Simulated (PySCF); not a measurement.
# CHAcN (Ac(HCN)3+): the cost of one run

Computed with PySCF 2.14.0. Level: PBE0, Ac Stuttgart RSC 1997 with ECP60, N def2-SVP, C def2-SVP, H def2-SVP; scalar-relativistic core potentials, no spin–orbit coupling.

1 further run of the same task is left out (for a known fault of the program).

### 1 The system as given

4 atoms, charge 3, spin multiplicity 1.

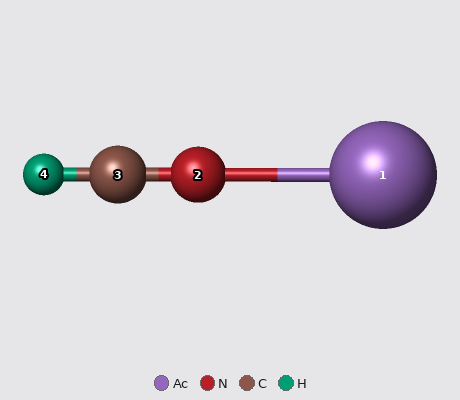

As it starts; actinium purple, nitrogen red, carbon brown, hydrogen teal; atoms are numbered from 1 in the order of the file.

Coordinates:

```xyz
4

Ac    0.0000    0.0000    0.0000
N     0.0000    0.0000    2.6700
C     0.0000    0.0000    3.8300
H     0.0000    0.0000    4.9000
```

Formal oxidation states: Ac +3.

### 2 SCF at the start, singlet

run.py (the lines that set the calculation) reads:

```python
mol = gto.M(atom='''
Ac     0.00000     0.00000     0.00000
N      0.00000     0.00000     2.67000
C      0.00000     0.00000     3.83000
H      0.00000     0.00000     4.90000''',
    basis={'Ac': 'Stuttgart RSC 1997', 'N': 'def2-SVP', 'C': 'def2-SVP', 'H': 'def2-SVP'},
    ecp={'Ac': 'Stuttgart RSC 1997'},
    charge=3, spin=0)
mf = dft.RKS(mol, xc='PBE0')
mf.grids.atom_grid = (50, 194)  # f atoms: unpruned, at least (60, 302)
mf = mf.density_fit()  # fitting sets: Ac AutoAux, N def2-universal-JKFIT, C def2-universal-JKFIT, H def2-universal-JKFIT
mf.conv_tol = 1e-08; mf.max_cycle = 55
mf.kernel(dm0)  # dm0: free metal ions and neutral atoms
```

Started as:

```sh
OMP_NUM_THREADS=2 python run.py
```

Q: Estimate wall time and peak memory on 2 threads of Arm Neoverse V1, shared host.

About 10 s, with a peak of 0.5 GiB.
